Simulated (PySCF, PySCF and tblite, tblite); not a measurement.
**C7H12O: a path driven as rotation about a bond, and NMR exchange**

How fast is rotation about a bond in C7H12O (`CO/C=C1/CC[C@H]1C`), and when do the exchanging lines merge?

Computed with tblite 0.8.0 (tight binding) and PySCF 2.14.0 (DFT, with response routines of our own); each step states its level. Atoms count from 0 throughout.

### Step 1. The molecule as given

20 atoms, charge 0, multiplicity 1; geometry from: force field or distance geometry start.

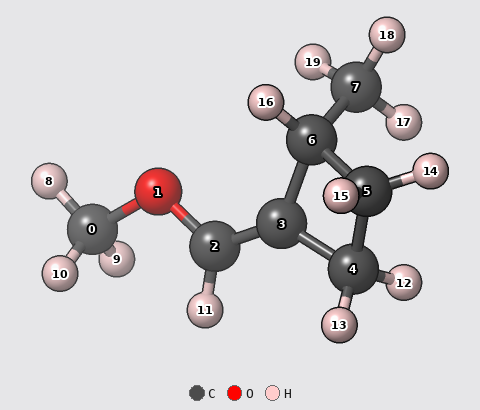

The starting geometry (carbon dark grey, oxygen red, hydrogen pink), atoms numbered.

### Step 2. GFN2-xTB relaxation, start minimum

What the job is given:

```
{"job": {"xc": "GFN2-xTB", "basis": "xTB", "kind": "relax"}, "charge": 0, "multiplicity": 1}
C      3.285400    -0.761600     0.244000
O      1.922200    -0.435000     0.557000
C      1.225500    -0.024000    -0.519000
C     -0.070200     0.326800    -0.440600
C     -1.082100     0.803200    -1.438200
C     -1.889800     1.264600    -0.214900
C     -1.051100     0.359300     0.723000
C     -1.675500    -0.969900     1.109100
H      3.782100    -1.087800     1.162600
H      3.316300    -1.579400    -0.476200
H      3.800700     0.119300    -0.141800
H      1.745100     0.019000    -1.460900
H     -1.572900     0.024800    -2.028400
H     -0.769900     1.616400    -2.113600
H     -2.961100     1.057300    -0.253500
H     -1.775200     2.337200     0.018600
H     -0.704000     0.890500     1.625400
H     -2.061200    -1.520600     0.230300
H     -2.521400    -0.814500     1.796400
H     -0.948100    -1.614800     1.617700
```

Launch:

```sh
$ OMP_NUM_THREADS=1 python ens_run.py task.json out
```

The driver reads the study from task.json and runs its stages one after another.

Output:

```text
step      E/eV     max force
  0    -683.68354    1.966
  1    -683.75173    2.019
  2    -683.79010    0.432
  3    -683.80532    0.376
  4    -683.82102    0.258
  5    -683.82431    0.158
  6    -683.82959    0.180
  7    -683.83234    0.155
  8    -683.83462    0.093
  9    -683.83595    0.081
 10    -683.83723    0.092
 11    -683.83849    0.093
 12    -683.83973    0.089
 13    -683.84071    0.064
 14    -683.84160    0.076
 15    -683.84260    0.081
 16    -683.84366    0.080
 17    -683.84456    0.071
 18    -683.84524    0.073
 19    -683.84591    0.071
 20    -683.84680    0.076
 21    -683.84789    0.085
 22    -683.84889    0.070
 23    -683.84970    0.079
 24    -683.85048    0.074
 25    -683.85127    0.072
 26    -683.85194    0.056
 27    -683.85244    0.049
 28    -683.85289    0.054
 29    -683.85349    0.065
 30    -683.85436    0.074
 31    -683.85550    0.076
 32    -683.85679    0.076
 33    -683.85821    0.075
 34    -683.85977    0.096
 35    -683.86123    0.097
 36    -683.86235    0.070
 37    -683.86320    0.075
 38    -683.86398    0.061
 39    -683.86469    0.065
 40    -683.86523    0.050
 41    -683.86557    0.038
 42    -683.86581    0.034
 43    -683.86603    0.035
 44    -683.86623    0.038
 45    -683.86642    0.029
 46    -683.86662    0.038
 47    -683.86684    0.047
 48    -683.86711    0.044
 49    -683.86745    0.036
 50    -683.86778    0.043
 51    -683.86806    0.047
 52    -683.86847    0.048
 53    -683.86891    0.046
 54    -683.86938    0.053
 55    -683.86986    0.057
 56    -683.87037    0.054
 57    -683.87094    0.056
 58    -683.87161    0.059
 59    -683.87242    0.081
 60    -683.87335    0.072
 61    -683.87428    0.077
 62    -683.87511    0.078
 63    -683.87588    0.069
 64    -683.87664    0.066
 65    -683.87727    0.053
 66    -683.87746    0.065
 67    -683.87782    0.049
 68    -683.87802    0.044
 69    -683.87831    0.029
 70    -683.87848    0.031
 71    -683.87861    0.021
 72    -683.87869    0.018
 73    -683.87873    0.016
 74    -683.87880    0.017
 75    -683.87887    0.017
 76    -683.87891    0.015
 77    -683.87893    0.012
 78    -683.87895    0.008
 79    -683.87898    0.009
 80    -683.87899    0.008
 81    -683.87901    0.009
 82    -683.87902    0.010
 83    -683.87904    0.010
 84    -683.87907    0.012
 85    -683.87911    0.014
 86    -683.87917    0.019
 87    -683.87926    0.022
 88    -683.87935    0.024
 89    -683.87943    0.021
 90    -683.87949    0.018
 91    -683.87953    0.013
 92    -683.87956    0.010
 93    -683.87958    0.007
 94    -683.87958    0.007
 95    -683.87959    0.006
 96    -683.87960    0.006
 97    -683.87960    0.005
 98    -683.87960    0.005
 99    -683.87961    0.005
100    -683.87961    0.005
101    -683.87962    0.005
102    -683.87962    0.006
103    -683.87963    0.006
104    -683.87963    0.005
105    -683.87964    0.006
106    -683.87965    0.007
107    -683.87966    0.008
108    -683.87967    0.007
109    -683.87967    0.007
110    -683.87968    0.006
111    -683.87969    0.006
112    -683.87969    0.005
113    -683.87970    0.005
114    -683.87970    0.005
115    -683.87971    0.004
116    -683.87971    0.004
117    -683.87972    0.004
118    -683.87972    0.004
119    -683.87972    0.004
120    -683.87973    0.004
121    -683.87973    0.005
122    -683.87974    0.006
123    -683.87975    0.008
124    -683.87976    0.008
125    -683.87978    0.010
126    -683.87980    0.011
127    -683.87981    0.010
128    -683.87983    0.009
129    -683.87984    0.007
130    -683.87984    0.007
131    -683.87985    0.008
132    -683.87986    0.005
133    -683.87987    0.006
134    -683.87987    0.007
135    -683.87988    0.007
136    -683.87989    0.006
137    -683.87989    0.004
138    -683.87990    0.005
139    -683.87990    0.006
140    -683.87991    0.006
141    -683.87992    0.006
142    -683.87993    0.006
143    -683.87993    0.006
144    -683.87994    0.007
145    -683.87995    0.007
146    -683.87995    0.008
147    -683.87997    0.006
148    -683.87998    0.006
149    -683.87998    0.007
150    -683.87999    0.007
151    -683.88000    0.007
152    -683.88001    0.010
153    -683.88003    0.010
154    -683.88004    0.011
155    -683.88006    0.015
156    -683.88007    0.011
157    -683.88010    0.010
158    -683.88011    0.012
159    -683.88013    0.013
160    -683.88015    0.012
161    -683.88016    0.007
162    -683.88017    0.007
163    -683.88018    0.006
164    -683.88019    0.008
165    -683.88020    0.006
166    -683.88020    0.007
167    -683.88020    0.006
168    -683.88021    0.004
169    -683.88021    0.003
170    -683.88021    0.002
```

Gain 0.197 eV; displacement 0.37 Å root mean square.

### Step 3. Relaxed scan, rotation

What the job is given:

```
{"job": {"xc": "GFN2-xTB", "basis": "xTB", "coordinate": [["t", [3, 2, 1, 0], 0.5], ["t", [11, 2, 1, 0], 0.5]], "kind": "drive"}, "charge": 0, "multiplicity": 1}
C      3.166913    -0.958996     0.241422
O      1.844381    -0.571416     0.509528
C      1.172871    -0.016463    -0.549446
C     -0.067071     0.430394    -0.448574
C     -1.012976     1.051358    -1.438718
C     -2.087241     1.084274    -0.334879
C     -1.079763     0.479425     0.668022
C     -1.452364    -0.867176     1.268353
H      3.557170    -1.382464     1.165524
H      3.211226    -1.716624    -0.549707
H      3.784967    -0.102575    -0.052312
H      1.717100     0.038711    -1.487295
H     -1.252173     0.425672    -2.298756
H     -0.703737     2.031782    -1.801543
H     -2.942518     0.441624    -0.531801
H     -2.443507     2.079720    -0.079521
H     -0.796749     1.166604     1.469768
H     -1.744952    -1.562942     0.484907
H     -2.279938    -0.758353     1.966752
H     -0.596788    -1.281878     1.795239
```

Output:

```text
point  coordinate     E/eV
  0    -73.300     -683.87224
  1    -58.400     -683.86282
  2    -43.600     -683.83232
  3    -28.600     -683.79059
  4    -13.500     -683.75171
  5      1.700     -683.73039
  6     16.900     -683.73441
  7     32.000     -683.76265
  8     47.200     -683.80604
  9     62.100     -683.85078
 10     76.800     -683.86858
 11     91.600     -683.86531
```

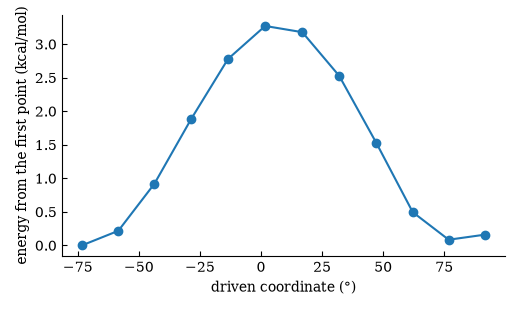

Energy along the scan.

### Step 4. Nudged elastic band, leg 1

Changed since step 3:

```diff
@@ -1,2 +1,2 @@
-{"job": {"xc": "GFN2-xTB", "basis": "xTB", "coordinate": [["t", [3, 2, 1, 0], 0.5], ["t", [11, 2, 1, 0], 0.5]], "kind": "drive"}, "charge": 0, "multiplicity": 1}
+{"job": {"xc": "GFN2-xTB", "basis": "xTB", "kind": "neb"}, "charge": 0, "multiplicity": 1}
 C      3.166913    -0.958996     0.241422
```

Output:

```text
image   E - E0 / eV
  0       0.0000
  1       0.0166
  2       0.0905
  3       0.1487
  4       0.1176
  5       0.0531
  6       0.0082
```

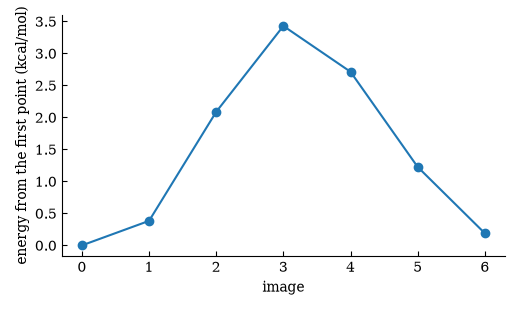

Energy along the band.

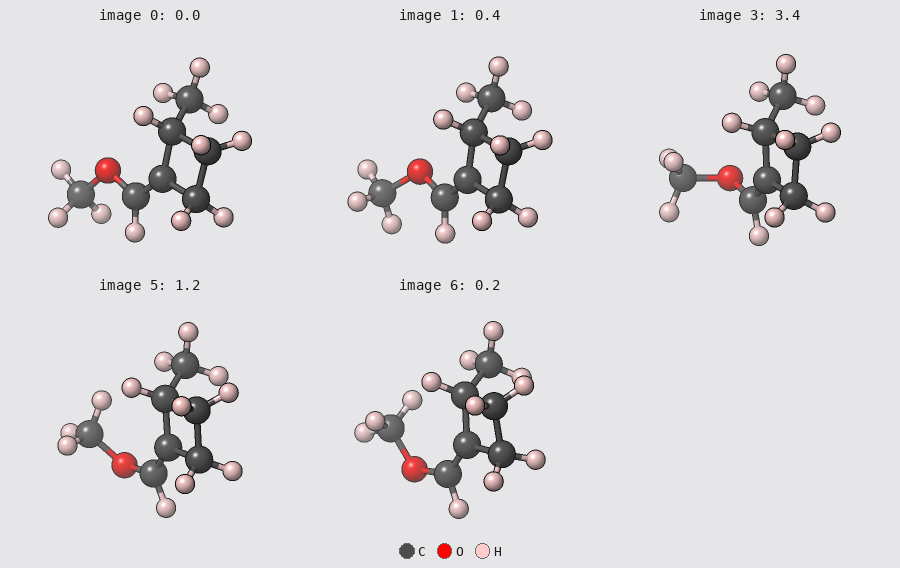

Images along the band, with energies in kcal/mol.

### Step 5. Saddle search, leg 1

What the job is given:

```
{"job": {"xc": "GFN2-xTB", "basis": "xTB", "kind": "saddle"}, "charge": 0, "multiplicity": 1}
C      2.767201    -0.693580     0.476534
O      1.700350    -1.370662    -0.147949
C      1.004407    -0.583657    -1.047821
C     -0.029912     0.162070    -0.708669
C     -0.967539     1.033410    -1.496098
C     -1.843013     1.167113    -0.236168
C     -0.780967     0.397933     0.580578
C     -1.252678    -0.841648     1.322582
H      3.206168    -1.396365     1.182317
H      3.527399    -0.384686    -0.251294
H      2.413673     0.193544     1.014081
H      1.365127    -0.623132    -2.073996
H     -1.436938     0.556901    -2.354730
H     -0.514117     1.969466    -1.820944
H     -2.785300     0.630100    -0.311740
H     -2.037314     2.185747     0.090562
H     -0.231341     1.047955     1.267755
H     -1.761039    -1.520709     0.641706
H     -1.940540    -0.564234     2.119163
H     -0.403629    -1.365569     1.754131
```

Output:

```text
step      E/eV     max force
  0    -683.73152   0.0359
  1    -683.73232   0.0883
  2    -683.73260   0.0277
  3    -683.73304   0.0464
  4    -683.73259   0.0614
  5    -683.73230   0.1080
  6    -683.73290   0.0030
lowest wavenumbers (cm-1): -94.4 55.0 124.2 157.7 172.9 195.2
```

Point group C1; 1 imaginary mode, 94i cm⁻¹, carried by C0, O1, H10, H9. Steps downhill from it reached both ends.

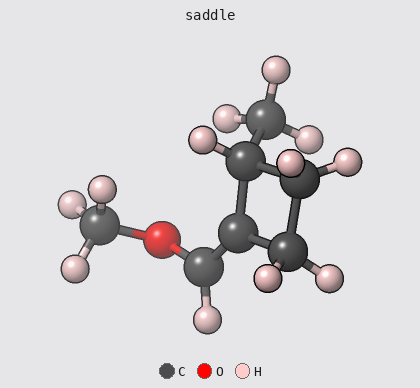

The saddle point.

### Step 6. Shieldings, start: BHandHLYP/pcSseg-1 in dimethylsulfoxide

What the job is given:

```
{"job": {"kind": "nmr", "xc": "BHandHLYP", "basis": "pcSseg-1", "solvent": "dimethylsulfoxide", "pop": false}, "charge": 0, "multiplicity": 1}
C      3.166913    -0.958996     0.241422
O      1.844381    -0.571416     0.509528
C      1.172871    -0.016463    -0.549446
C     -0.067071     0.430394    -0.448574
C     -1.012976     1.051358    -1.438718
C     -2.087241     1.084274    -0.334879
C     -1.079763     0.479425     0.668022
C     -1.452364    -0.867176     1.268353
H      3.557170    -1.382464     1.165524
H      3.211226    -1.716624    -0.549707
H      3.784967    -0.102575    -0.052312
H      1.717100     0.038711    -1.487295
H     -1.252173     0.425672    -2.298756
H     -0.703737     2.031782    -1.801543
H     -2.942518     0.441624    -0.531801
H     -2.443507     2.079720    -0.079521
H     -0.796749     1.166604     1.469768
H     -1.744952    -1.562942     0.484907
H     -2.279938    -0.758353     1.966752
H     -0.596788    -1.281878     1.795239
```

Output:

```text
coarse grid: 16128 points
cycle   1  E = -348.7629079718  dE =  1.351e+00  |g| = 5.078e-01  |ddm| = 3.958e+00
cycle   2  E = -348.7806922338  dE = -1.778e-02  |g| = 4.695e-01  |ddm| = 7.639e-01
cycle   3  E = -348.8193896783  dE = -3.870e-02  |g| = 6.743e-02  |ddm| = 3.772e-01
cycle   4  E = -348.8201286849  dE = -7.390e-04  |g| = 2.290e-02  |ddm| = 5.835e-02
cycle   5  E = -348.8202455002  dE = -1.168e-04  |g| = 7.043e-03  |ddm| = 2.436e-02
cycle   6  E = -348.8202558686  dE = -1.037e-05  |g| = 1.880e-03  |ddm| = 6.979e-03
cycle   7  E = -348.8202567736  dE = -9.050e-07  |g| = 4.620e-04  |ddm| = 1.870e-03
final grid: 154128 points
cycle   8  E = -348.8721106622  dE = -2.445e-05  |g| = 3.664e-03  |ddm| = 1.897e-02
cycle   9  E = -348.8721115888  dE = -9.266e-07  |g| = 3.220e-03  |ddm| = 5.600e-03
cycle  10  E = -348.8721138582  dE = -2.269e-06  |g| = 4.896e-04  |ddm| = 2.627e-03
cycle  11  E = -348.8721139012  dE = -4.295e-08  |g| = 1.669e-04  |ddm| = 4.730e-04
cycle  12  E = -348.8721139072  dE = -6.006e-09  |g| = 2.707e-05  |ddm| = 1.663e-04
cycle  13  E = -348.8721139074  dE = -1.830e-10  |g| = 7.559e-06  |ddm| = 3.662e-05
converged SCF energy = -348.8721139074

GIAO shielding tensors (ppm)
atom      isotropic    diamagn.    paramagn.     s11        s22        s33       span
  0 C      127.545     240.035    -112.489     96.323    102.510    183.803     87.480
  1 O      273.431     402.732    -129.301    188.964    313.888    317.440    128.476
  2 C       36.379     253.981    -217.602    -62.657     82.919     88.875    151.531
  3 C       57.397     258.540    -201.143    -39.325     67.149    144.367    183.692
  4 C      164.267     247.697     -83.430    153.295    161.385    178.122     24.827
  5 C      162.316     255.293     -92.977    145.202    160.670    181.075     35.873
  6 C      151.241     245.963     -94.722    141.092    149.528    163.102     22.010
  7 C      164.527     246.671     -82.144    154.277    156.003    183.302     29.025
  8 H       27.978      27.508       0.470     23.956     25.890     34.088     10.131
  9 H       28.159      27.903       0.256     24.415     25.978     34.083      9.667
 10 H       28.179      27.504       0.675     24.412     25.858     34.269      9.857
 11 H       25.708      33.564      -7.856     23.254     24.528     29.344      6.090
 12 H       29.195      30.373      -1.178     25.815     26.821     34.948      9.133
 13 H       29.187      30.015      -0.829     25.430     27.117     35.012      9.582
 14 H       30.359      31.535      -1.175     27.412     28.549     35.117      7.705
 15 H       29.715      30.819      -1.104     26.625     27.014     35.505      8.880
 16 H       28.896      32.181      -3.285     26.120     27.589     32.981      6.862
 17 H       30.984      31.566      -0.582     28.120     29.515     35.318      7.198
 18 H       30.753      29.498       1.255     26.676     27.942     37.640     10.964
 19 H       30.339      31.798      -1.458     25.176     29.696     36.146     10.970
```

Wall time 32 s (1 thread of Arm Neoverse V2, shared host); peak memory 1.1 GiB.

In short: HOMO -7.09 eV, LUMO 1.65 eV; dipole 1.76 D.

(Part 1 of 2 ends here.)
